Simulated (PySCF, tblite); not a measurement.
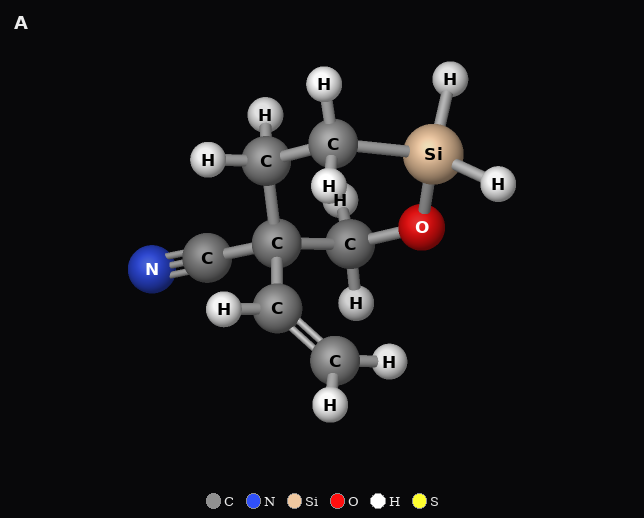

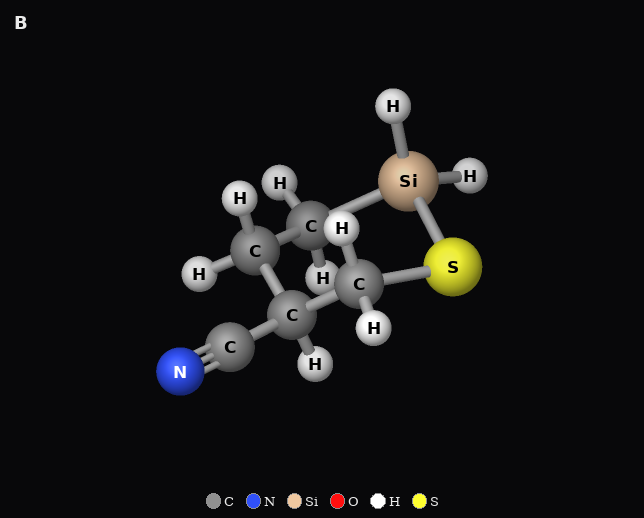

Two related species, optimised with GFN2-xTB; properties computed with PySCF 2.14.0. Both: charge 0, singlet.

Question. What are A and B?

Answer. A is C7H11NOSi (C=C[C@@]1(C#N)CC[SiH2]OC1), B is C5H9NSSi (N#C[C@H]1CC[SiH2]SC1).

Compare them. With PBE0/pcSseg-1: dipole moment (D), HOMO–LUMO gap (eV), HOMO energy (Kohn–Sham orbital) (eV), shielding of Si (ppm), Hirshfeld charge of Si (e), IAO charge of Si (e). With GFN2-xTB: mean Si–C length (Å), mean Si–H length (Å).

```csv
quantity,A,B
dipole moment (D),3.60,3.72
HOMO–LUMO gap (eV),7.58,7.21
HOMO energy (Kohn–Sham orbital) (eV),−7.98,−7.18
shielding of Si (ppm),371.7,381.7
Hirshfeld charge of Si (e),0.40,0.32
IAO charge of Si (e),1.00,0.69
mean Si–C length (Å),1.904,1.903
mean Si–H length (Å),1.460,1.457
```

Each is one conformer, and GFN2-xTB frequency runs at these geometries show minima.

The geometry is semi-empirical. Around Si such bond lengths and angles can be off by a tenth of an ångström or more and by several degrees, and values that hang on the shape move with them.

Wall time of the runs with 17 to 21 atoms in the input: PBE0/pcSseg-1 NMR shielding in PySCF (2 runs), 2.1 to 4 min each. They ran on one thread of Intel Xeon at 2.5 GHz. The hosts were shared with other jobs.
